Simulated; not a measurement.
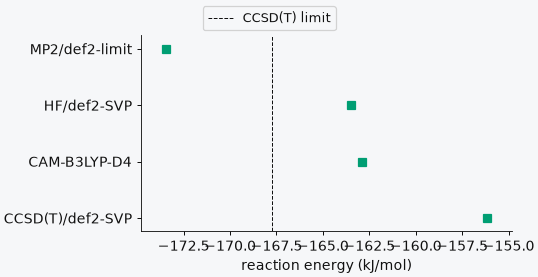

Electronic reaction energy of C₂H₈FNSi (FCNC[SiH3]) + CH₃BrOSi (CO[Si]Br) [singlet] → Si₂H₃OBr ([SiH3]O[Si]Br) [singlet] + C₃H₈FN (CCNCF) (SMILES in brackets) at several levels (functionals in def2-TZVPP unless a basis is named), isolated molecules at PBE0-D4 triple-zeta geometries, minima by their frequencies, no zero-point or thermal terms. The line is frozen-core CCSD(T) at the basis limit (MP2 extrapolated from triple and quadruple zeta, plus CCSD(T) less MP2 in a smaller set). The distance of HF/def2-SVP and CCSD(T)/def2-SVP to the limit includes basis error.

Which level comes closest to the line (CCSD(T) limit), and which misses most?

Answer. Closest HF/def2-SVP (−163.5 kJ/mol), against −167.7 kJ/mol; farthest CCSD(T)/def2-SVP (−156.2 kJ/mol).

Give the values.

Answer.
```
           level  kJ/mol  less CCSD(T) limit
  MP2/def2-limit  −173.4                −5.7
     HF/def2-SVP  −163.5                 4.2
    CAM-B3LYP-D4  −162.9                 4.8
CCSD(T)/def2-SVP  −156.2                11.5
   CCSD(T) limit  −167.7                 0.0
```

Caveats: no scalar relativity up to krypton; outer-core shells are correlated without core-valence functions, which makes the correlated values less sure; one conformer of each flexible molecule.
